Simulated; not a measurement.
**C2H6OSi: geometry optimisation**

The task: find the minimum of C2H6OSi nearest to the start.

Method: RKS PBE0-D4/def2-SVPD; program: unnamed code.

## (1) Where the work starts

10 atoms, charge 0, spin multiplicity 1.

Atoms are counted from 1 here; the program's logs count them from 0.

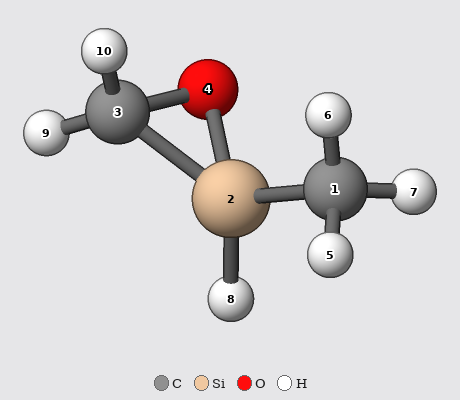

As it starts; carbon grey, silicon light orange, oxygen red, hydrogen white; atoms are numbered from 1 in the order of the file.

Geometry (Å):

```
C    -1.0495    1.1883   -0.0726
Si    0.2618   -0.0492   -0.5667
C     1.0935   -1.1858    0.6099
O    -0.0389   -1.7029   -0.1957
H    -0.6521    2.2218   -0.1157
H    -1.4041    0.9879    0.9559
H    -1.9176    1.1313   -0.7593
H     0.8564    0.1870   -1.9199
H     2.0563   -1.6742    0.3731
H     0.8773   -1.1551    1.6940
```

## (2) Relaxation

The input, input.yaml:

```yaml
crystal:
  periodic: [false, false, false]
  atoms:
    - { symbol: C, position_ang: [-1.049506, 1.188261, -0.072571] }
    - { symbol: Si, position_ang: [0.261848, -0.049211, -0.566744] }
    - { symbol: C, position_ang: [1.093454, -1.185819, 0.609879] }
    - { symbol: O, position_ang: [-0.038908, -1.702873, -0.195742] }
    - { symbol: H, position_ang: [-0.652072, 2.221764, -0.115672] }
    - { symbol: H, position_ang: [-1.404123, 0.98795, 0.955922] }
    - { symbol: H, position_ang: [-1.917581, 1.131282, -0.759281] }
    - { symbol: H, position_ang: [0.856357, 0.186959, -1.919888] }
    - { symbol: H, position_ang: [2.056307, -1.674189, 0.373051] }
    - { symbol: H, position_ang: [0.877324, -1.155123, 1.694045] }
basis:
  gaussian: { orbitals: def2-SVPD }
hamiltonian:
  xc: pbe0
  dispersion: d4
output:
  forces: true
relax:
  f_tol: 0.003
  max_steps: 120
```

The run is started by

```console
> dft run input.yaml --threads 1 --pin off --max-ram 2560MiB --backend cpu --events-out ev --progress --plain --runs-dir out
```

Log, cut to the lines that bear on the results:

```text
Warning: RAYON_NUM_THREADS=1 ignored (pool sized by the plan → 1); use --threads N
[...]
Functional definition: PBE0
[...]
1152 factors; their error is unknown
[...]
mean field -12082.60150026 eV, -444.0274152533 hartree, gradient 5.6e-5 eV, S^2 0.000000; 0 other end points of the search recorded, 0 dependent functions left out
[...]
reference -12082.60153472 eV, -444.0274165194 hartree; 20, 20 occupied and 115, 115 virtual orbitals, 1152 factors
relax step   1: F+E_penalty+E_count = -12082.74559778 eV  Δ(F+E_penalty+E_count) = +0.000e0 eV  max|allowed force component| = 6.763e-1 eV/Å  Δτ_max = 0.0000 Å  (26 SCF iters, accepted)
[...]
relax step   5: F+E_penalty+E_count = -12082.76693635 eV  Δ(F+E_penalty+E_count) = -3.893e-5 eV  max|allowed force component| = 2.434e-3 eV/Å  Δτ_max = 0.0091 Å  (31 SCF iters, accepted)
[...]
relax step   6: F+E_penalty+E_count = -12082.76694846 eV  Δ(F+E_penalty+E_count) = -1.210e-5 eV  max|allowed force component| = 2.539e-3 eV/Å  Δτ_max = 0.0067 Å  (32 SCF iters, accepted)
1152 factors; their error is unknown
[...]
mean field -12082.62234872 eV, -444.0281814198 hartree, gradient 1.2e-5 eV, S^2 0.000000; 1 other end points of the search recorded, 0 dependent functions left out
[...]
reference -12082.62238301 eV, -444.0281826799 hartree; 20, 20 occupied and 115, 115 virtual orbitals, 1152 factors
Total energy: -12082.76698275 eV, -444.0334966223 hartree
Atom 0 at    -1.042854     1.178827    -0.072827 Å, force    -0.001317     0.002539     0.000782 eV/Å
Atom 1 at     0.253657    -0.057049    -0.564905 Å, force    -0.000569    -0.000635    -0.000121 eV/Å
Atom 2 at     1.088686    -1.173543     0.605205 Å, force     0.002418     0.000676     0.000757 eV/Å
Atom 3 at    -0.032415    -1.686755    -0.183533 Å, force    -0.000216    -0.000279     0.000542 eV/Å
Atom 4 at    -0.635286     2.201017    -0.091116 Å, force    -0.001036    -0.001273     0.000589 eV/Å
Atom 5 at    -1.413386     0.966449     0.939541 Å, force     0.000671    -0.000016    -0.000602 eV/Å
Atom 6 at    -1.894380     1.144575    -0.769322 Å, force     0.001460    -0.000527    -0.000208 eV/Å
Atom 7 at     0.835690     0.175957    -1.912051 Å, force     0.000701    -0.000552     0.000321 eV/Å
Atom 8 at     2.043515    -1.659650     0.369715 Å, force    -0.000982    -0.000237    -0.001178 eV/Å
Atom 9 at     0.879874    -1.140828     1.682291 Å, force    -0.001130     0.000304    -0.000881 eV/Å
Dipole moment:     0.023936     0.523248     0.037901 e Å
```

Wall time 31 s (1 thread of Arm Neoverse V2, shared host); peak memory 0.27 GiB.

Relaxation path:

| step | energy from step 1 (eV) | largest force component (eV/Å) |
| --- | --- | --- |
| 1 | 0.0000 | 0.6763 |
| 2 | -0.0165 | 0.4149 |
| 3 | -0.0212 | 0.0241 |
| 4 | -0.0213 | 0.0057 |
| 5 | -0.0213 | 0.0024 |
| 6 | -0.0214 | 0.0025 |

Bond lengths before and after, largest changes first:

| bond | before (Å) | after (Å) | change (Å) |
| --- | --- | --- | --- |
| Si2–O4 | 1.721 | 1.698 | -0.023 |
| C3–O4 | 1.483 | 1.464 | -0.019 |
| Si2–C3 | 1.835 | 1.820 | -0.015 |
| C1–Si2 | 1.870 | 1.858 | -0.012 |
| Si2–H8 | 1.497 | 1.486 | -0.011 |
| C3–H10 | 1.106 | 1.098 | -0.008 |
| C3–H9 | 1.105 | 1.097 | -0.008 |
| C1–H7 | 1.108 | 1.101 | -0.008 |

## (3) Results

| quantity | value |
| --- | --- |
| energy gained | 0.0214 eV |
| root mean square move | 0.023 Å |
| dipole moment | 2.52 D |

In words: Bond lengths: C1–Si2 1.858 Å, C1–H5 1.101 Å, C1–H6 1.099 Å, C1–H7 1.101 Å, Si2–C3 1.820 Å, Si2–O4 1.698 Å, Si2–H8 1.486 Å, C3–O4 1.464 Å, C3–H9 1.097 Å, C3–H10 1.098 Å. Angles: Si2–C1–H5 110.8°, Si2–C1–H6 110.5°, Si2–C1–H7 110.6°, H5–C1–H6 108.6°, H5–C1–H7 107.8°, H6–C1–H7 108.4°, C1–Si2–C3 123.9°, C1–Si2–O4 117.5°, C1–Si2–H8 114.2°, C3–Si2–O4 49.0°, C3–Si2–H8 120.0°, O4–Si2–H8 114.8°, Si2–C3–O4 61.1°, Si2–C3–H9 122.2°, Si2–C3–H10 121.7°, O4–C3–H9 113.3°, O4–C3–H10 113.2°, H9–C3–H10 112.9° and more. No frequencies were computed here.
